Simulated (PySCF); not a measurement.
**CH2CuNO (SMILES [NH2][Cu]<-[C-]#[O+]): a chain of runs**

Aim: the energy (HF/pcSseg-1), then a single-point energy (PBE0-D3(op)/jorge-DZP-DKH) of CH2CuNO. The job is set up through a Python script.

The calculation is run with PySCF 2.14.0.

**1. The structure to begin with**

CH2CuNO: 6 atoms, total charge 0, spin state singlet. SMILES: `[NH2][Cu]<-[C-]#[O+]`. The shape comes from GFN2-xTB, which is rough for such elements, and wasn't checked as a minimum. This is one conformer, not always the lowest.

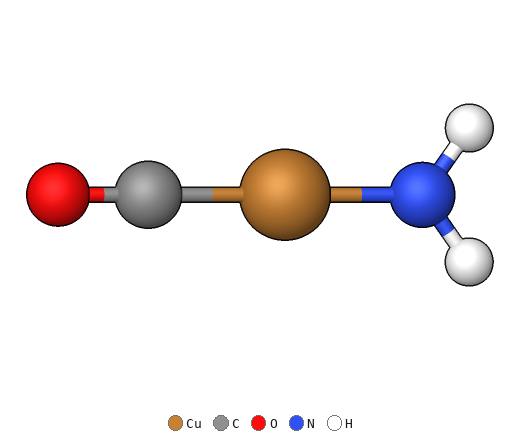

Viewed from a chosen angle; copper orange, carbon grey, oxygen red, nitrogen blue, hydrogen white.

**2. The energy at HF/pcSseg-1 (density fitting with def2-universal-jkfit) (run 4)**

Input file calc.py:

```python
from pyscf import gto

mol = gto.M(
    atom=[
    ('Cu', (0.001000, 0.002210, 0.301580)),
    ('C', (0.007150, 0.003870, 2.037920)),
    ('O', (0.008960, 0.003470, 3.182660)),
    ('N', (-0.004050, -0.001390, -1.443420)),
    ('H', (0.548940, -0.603040, -2.039010)),
    ('H', (-0.562010, 0.594880, -2.039720)),
],
    verbose=3,
    max_memory=1860,
    charge=0,
    basis='pcsseg-1',
    spin=0,
)

hf = mol.RHF()
hf = hf.density_fit(auxbasis='def2-universal-jkfit')
hf.kernel()
if not hf.converged:
    hf = hf.newton().run(hf.mo_coeff, hf.mo_occ)

e_tot = hf.e_tot
print('E(%s) = %.9f' % ('HF', e_tot))
```

Command:

```bash
OMP_NUM_THREADS=1 python calc.py
```

Output:

```text
converged SCF energy = -1807.03306627035
E(HF) = -1807.033066270
```

Run time: 3 s. Hardware: 1 thread of Intel Xeon at 2.50GHz (Skylake/Cascade Lake), shared host; peak memory 0.18 GiB.

**3. The energy at PBE0-D3(op)/jorge-DZP-DKH (sfX2C) (run 6)**

Input file calc.py:

```python
# Cu(CO)(NH2)
from pyscf import gto, dft

mol = gto.M(
    atom=[
    ('Cu', (0.001000, 0.002210, 0.301580)),
    ('C', (0.007150, 0.003870, 2.037920)),
    ('O', (0.008960, 0.003470, 3.182660)),
    ('N', (-0.004050, -0.001390, -1.443420)),
    ('H', (0.548940, -0.603040, -2.039010)),
    ('H', (-0.562010, 0.594880, -2.039720)),
],
    spin=0,
    verbose=3,
    symmetry=True,
    max_memory=1860,
    charge=0,
    basis='jorge-dzp-dkh',
)

myscf = dft.RKS(mol, xc='pbe0')
myscf = myscf.sfx2c1e()
myscf.max_cycle = 100
myscf.disp = 'd3op'
myscf.kernel()
if not myscf.converged:
    myscf = myscf.newton().run(myscf.mo_coeff, myscf.mo_occ)

energy = myscf.e_tot
print('E = %.10f Eh' % energy)
```

Command:

```bash
OMP_NUM_THREADS=1 python calc.py
```

Output:

```text
converged SCF energy = -1823.69516749623
E = -1823.6951674962 Eh
```

Run time: 20 s. Hardware: 1 thread of Intel Xeon at 2.50GHz (Skylake/Cascade Lake), shared host; peak memory 0.48 GiB.

**4. Results**

| quantity | value |
| --- | --- |
| run 4, HF/pcSseg-1: total energy | -1807.03307 Eh |
| run 4, HF/pcSseg-1: dipole moment | 2.87 D |
| run 4, HF/pcSseg-1: HOMO energy | -8.31 eV |
| run 4, HF/pcSseg-1: LUMO energy | 1.92 eV |
| run 4, HF/pcSseg-1: HOMO–LUMO gap | 10.23 eV |
| run 6, PBE0-D3(op)/jorge-DZP-DKH: total energy | -1823.69517 Eh |
| run 6, PBE0-D3(op)/jorge-DZP-DKH: dipole moment | 1.10 D |
| run 6, PBE0-D3(op)/jorge-DZP-DKH: HOMO energy | -5.51 eV |
| run 6, PBE0-D3(op)/jorge-DZP-DKH: LUMO energy | -1.66 eV |
| run 6, PBE0-D3(op)/jorge-DZP-DKH: HOMO–LUMO gap | 3.86 eV |
| run 6, PBE0-D3(op)/jorge-DZP-DKH: dispersion energy | -3.54 kJ/mol |

Mulliken charges (run 4, HF/pcSseg-1) run from -0.92 on N4 to +0.49 on Cu1. Mulliken charges (run 6, PBE0-D3(op)/jorge-DZP-DKH) run from -0.68 on N4 to +0.51 on Cu1; they depend strongly on the basis.
